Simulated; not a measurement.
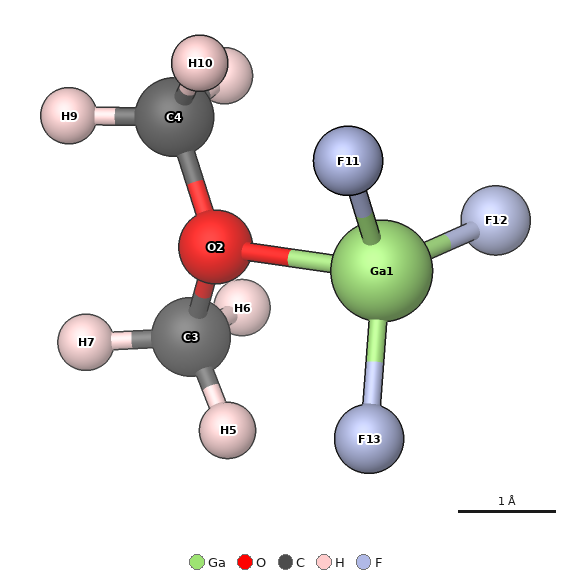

Fig. 1: The structure (ball-and-stick view, seen at a tilt; atoms are numbered from 1 in the order of the input). Sticks mark near contacts.

## What a change does: single-point calculation on C$_{2}$H$_{6}$F$_{3}$GaO

System: C$_{2}$H$_{6}$F$_{3}$GaO (Ga(OMe2)F3), multiplicity 3.
Method of the first run: UKS r2SCAN-D4/def2-TZVP.

The geometry comes from this level: PBE-D4/def2-SVP. Text and figures count atoms from 1; the logs count them from 0 in places.

**Input, the first run**
```yaml
crystal:
  periodic: [false, false, false]
  atoms:
    - {symbol: Ga, position_ang: [0.184314, -0.322580, -1.803679]}
    - {symbol: O, position_ang: [0.141478, -0.240529, 0.230840]}
    - {symbol: C, position_ang: [-1.125091, -0.489084, 0.864631]}
    - {symbol: C, position_ang: [0.980210, 0.743981, 0.859294]}
    - {symbol: H, position_ang: [-1.615696, -1.272481, 0.258323]}
    - {symbol: H, position_ang: [-1.743294, 0.433976, 0.878586]}
    - {symbol: H, position_ang: [-0.952884, -0.852929, 1.898578]}
    - {symbol: H, position_ang: [0.477518, 1.734685, 0.873078]}
    - {symbol: H, position_ang: [1.217344, 0.418020, 1.893019]}
    - {symbol: H, position_ang: [1.901121, 0.787436, 0.249341]}
    - {symbol: F, position_ang: [1.942167, -0.272787, -2.001944]}
    - {symbol: F, position_ang: [-0.687270, 1.164030, -2.204879]}
    - {symbol: F, position_ang: [-0.719928, -1.831728, -1.995179]}
basis:
  gaussian: {orbitals: def2-TZVP, initial_orbitals: start.molden}
magnetization: {spin_polarized: true, initial_magnetization: 2}
hamiltonian: {xc: r2scan, dispersion: d4}
scf: {omitted_lower_state_checks: [starts]}
output: {orbitals: {seedname: orbitals}}
```

Launched with:
```bash
dft run in.yaml --threads 4 --pin off --events-out ev --progress --plain --max-ram 4787MiB
```

Hardware: 4 threads of Arm Neoverse V2, 23 GiB of memory available, shared host.

**Output (the first run)**
```
Functional definition: r2SCAN
  parameter k0 = 0.174
  parameter k1 = 0.065
  parameter a1 = 4.9479
  exchange = r2scan_x(k0 = k0, k1 = k1, a1 = a1)
  correlation = r2scan_c
these checks for a lower state are left out or cut short: starts
1611 factors; their error is unknown
mean field evaluation 1: about -64743.7558 eV, gradient 5.7e0 eV
mean field evaluation 2: about -64743.8677 eV, gradient 7.3e-1 eV
mean field evaluation 4: about -64743.8968 eV, gradient 9.5e-1 eV
mean field evaluation 8: about -64743.9002 eV, gradient 3.6e-1 eV
mean field evaluation 16: about -64743.9009 eV, gradient 1.2e-4 eV
mean field -64743.90092946 eV, -2379.2944741656 hartree, gradient 2.8e-6 eV, S^2 2.003768; 0 other end points of the search recorded, 0 dependent functions left out
reference -64743.90094610 eV, -2379.2944747770 hartree; 43, 41 occupied and 227, 229 virtual orbitals, 1611 factors
Total energy: -64743.97238495 eV, -2379.2971001064 hartree
Checks for a lower state left out: starts
```

The input of the second run differs as follows (lines with − go, lines with + come):
```diff
-magnetization: {spin_polarized: true, initial_magnetization: 2}
```

Predict how the results change.

With the same method and basis, the second run lies 162.6 kcal/mol lower. The HOMO goes from −1.86 to −8.40 eV. The LUMO goes from −8.65 to −1.36 eV. Where the LUMO lies below the HOMO, the two belong to different spins, or the levels aren't filled from the bottom. On the same kind of shared host the second run took about 0.15 times as long.

**Output (the second run)**
```
Functional definition: r2SCAN
  parameter k0 = 0.174
  parameter k1 = 0.065
  parameter a1 = 4.9479
  exchange = r2scan_x(k0 = k0, k1 = k1, a1 = a1)
  correlation = r2scan_c
these checks for a lower state are left out or cut short: starts
1611 factors; their error is unknown
mean field evaluation 1: about -64750.9441 eV, gradient 7.7e0 eV
mean field evaluation 2: about -64750.9965 eV, gradient 6.6e-2 eV
mean field evaluation 4: about -64750.9518 eV, gradient 2.7e-4 eV
mean field -64750.95179279 eV, -2379.5535886134 hartree, gradient 1.2e-5 eV, S^2 0.000000; 0 other end points of the search recorded, 0 dependent functions left out
reference -64750.95180631 eV, -2379.5535891103 hartree; 42, 42 occupied and 228, 228 virtual orbitals, 1611 factors
Total energy: -64751.02324516 eV, -2379.5562144396 hartree
Checks for a lower state left out: starts
```

**The two runs side by side**

| quantity | the first run | the second run |
| --- | --- | --- |
| outcome | converged | converged |
| total energy (hartree) | −2379.297100 | −2379.556214 |
| HOMO (eV) | −1.86 | −8.40 |
| LUMO (eV) | −8.65 | −1.36 |
| ⟨S²⟩ | 2.004 | – |
| basis functions | 270 | 270 |
| wall time (shared host) | 42 s | 6.5 s |
